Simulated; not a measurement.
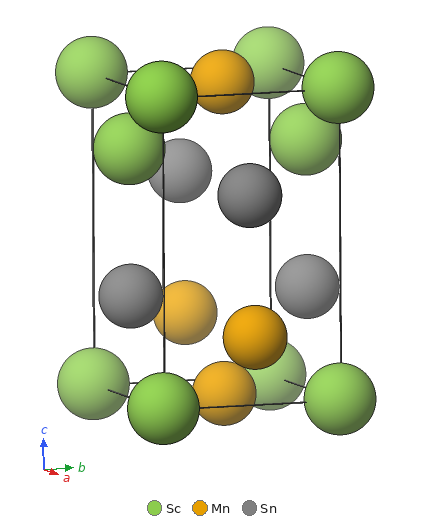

Spheres-only model, viewed slightly off an axis. The parallelepiped is the simulation cell.

```
CELL_PARAMETERS angstrom
4.51661 0.01137 -0.03840
0.01137 4.47372 0.00066
-0.06382 0.00110 7.41673
ATOMIC_POSITIONS crystal
Sc 0.00117 0.99124 0.00453
Mn 0.51319 0.52831 0.99792
Sn 0.01346 0.48310 0.67410
Sn 0.50187 0.00792 0.32531
Mn 0.98877 0.51794 0.21588
Sc 0.50418 0.00300 0.79844
```

Computational set-up: unnamed code, DFT, PAW plane waves, HSE06, a 420 eV plane-wave basis, k-points on a 2×2×1 grid, Fermi-Dirac smearing of 0.1 eV, collinear spins.

Q: How large are the site moments, and how do they order?

A: In the lowest state found: ferrimagnetic (within this cell). Site moments: 2 Sc +0.4 to +0.5 μB, 1 Mn +4.3 μB and 1 Mn −4.0 μB. The net spin moment of the whole cell is 2.0 μB, including what lies between the atoms and on sites without an arrow.

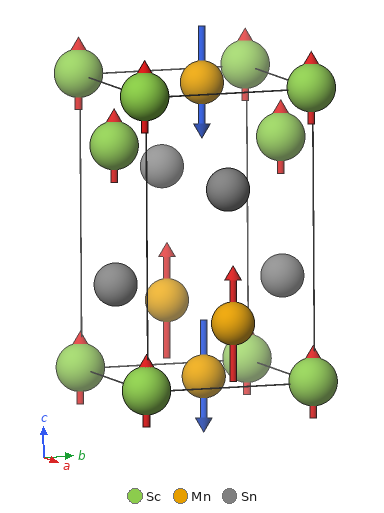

Arrows are the site magnetic moments above 0.25 μB; longer means larger, and red and blue are up and down (without spin-orbit coupling the axis itself is arbitrary).

What is drawn is a known structure type with an atom taken out, added or moved, with the atoms shaken; it hasn't been relaxed. A calculation with the program used it as input.

At this level of theory the cell isn't at rest (forces up to 3.9 eV/Å), so its distances can differ from those at equilibrium, the more so the softer the solid, and its magnetic state may change on relaxation.

Run time: the run behind this (6 atoms in its input) took 2.7 min of wall time on 2 threads (processor not recorded). The program was a development build.
